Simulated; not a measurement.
# KF (model cell, started as wurtzite): vibrational entropy S against temperature, fitted and tested on a withheld row

System: KF (model cell, started as wurtzite), 2 K and 2 F in the cell, space group P6_3/mmc. Cell as run: a = 4.486, b = 4.486, c = 5.275 Å, angles 90.0, 90.0, 120.0°, 4 atoms. From the study “KF (model cell, started as wurtzite): from the cell to its phonons”.

Method: DFT r2SCAN, scalar-relativistic, plane waves, PAW; PAW set soft_1. Settings shared by all rows: cutoff 500 eV, 6×6×4 k-mesh, 3×3×2 q-mesh, fixed occupations, PAW set soft 1. The program's warnings: phonon interpolation lacks quadrupole term and structure snapped to symmetry. Without the field, the optical modes at Γ span 87 to 218 cm⁻¹. With the macroscopic field of the longitudinal modes the top of the zone-centre spectrum lies at 321 cm⁻¹, against 218 cm⁻¹ without it. The starting cell was built on a prototype and not taken from a measurement, so the phase need not exist. These are harmonic frequencies at zero temperature: anharmonic shifts, linewidths and thermal expansion are left out.

Harmonic thermodynamic functions per atom, from the density of states. Interpolated from a 3×3×2 q mesh.

The table, with one value held back:

| temperature (K) | vibrational entropy S (J/mol-atom/K) |
| --- | --- |
| 0 | 0.00 |
| 50 | 3.66 |
| 100 | 11.50 |
| 200 | 24.85 |
| 300 | 34.10 |
| 400 | 40.96 |
| 500 | 46.38 |
| 600 | ? |
| 700 | 54.64 |
| 800 | 57.94 |
| 900 | 60.85 |
| 1000 | 63.46 |

Choose a law, fit it, and give the withheld vibrational entropy S (temperature = 600 K).

**Law.** At high temperature the harmonic entropy is S = 3R [ln(T/θ₀) + 1] + b/T², with kθ₀ the geometric mean of ħω, so S − 3R ln T is a straight line in 1/T² (3R = 24.943 J/(mol K), T in K). Only rows from 300 K up are used. In symbols, S − 3R ln T = c0 + c1 (10⁴/T²), with vibrational entropy S in J/mol-atom/K.

**Fit.** Least squares on 7 rows: the means are 0.0388556 for 10⁴/T² and -108.646 for S − 3R ln T; the sums about the means are Sxx = 0.00819644 and Sxy = 0.0541793. So c1 = Sxy/Sxx = 6.6101 and c0 = -108.646 − c1 × 0.0388556 = -108.903.

| temperature (K) | 10⁴/T² | S − 3R ln T | computed | fit | computed − fit |
| --- | --- | --- | --- | --- | --- |
| 300 | 0.11111 | -108.1717 | 34.10 | 34.103 | -0.003 |
| 400 | 0.0625 | -108.4875 | 40.96 | 40.958 | 0.002 |
| 500 | 0.04 | -108.6335 | 46.38 | 46.375 | 0.005 |
| 700 | 0.020408 | -108.7662 | 54.64 | 54.638 | 0.002 |
| 800 | 0.015625 | -108.7969 | 57.94 | 57.937 | 0.003 |
| 900 | 0.012346 | -108.8249 | 60.85 | 60.853 | -0.003 |
| 1000 | 0.01 | -108.8429 | 63.46 | 63.466 | -0.006 |

The intercept is 3R (1 − ln θ₀), so θ₀ = exp(1 − c0/3R) = 214 K, or 149 cm⁻¹.

**Prediction.** At temperature = 600 K, 10⁴/T² = 0.027778, the fit gives S − 3R ln T = -108.7194, so the law predicts 50.842 J/mol-atom/K. The computed value is 50.84 J/mol-atom/K, within one unit of its last digit of the prediction. The row lies between fitted rows, so this is an interpolation.

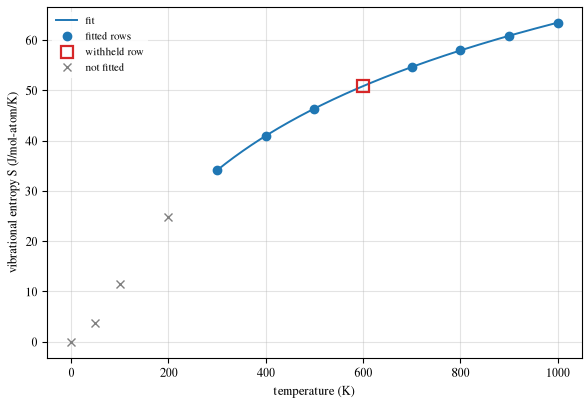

The rows, the fitted law and the withheld row.

Run time: 14 min on 4 threads of Arm Neoverse V1, shared host (DFPT phonons, r2SCAN, KF, 4 atoms, k-mesh 6×6×4, cutoff 500 eV, q-mesh 3×3×2).

[Hosts, paths, dates, database ids (printed as entryN), source tags and the programs' standing remarks are cut or masked in the printed files.]
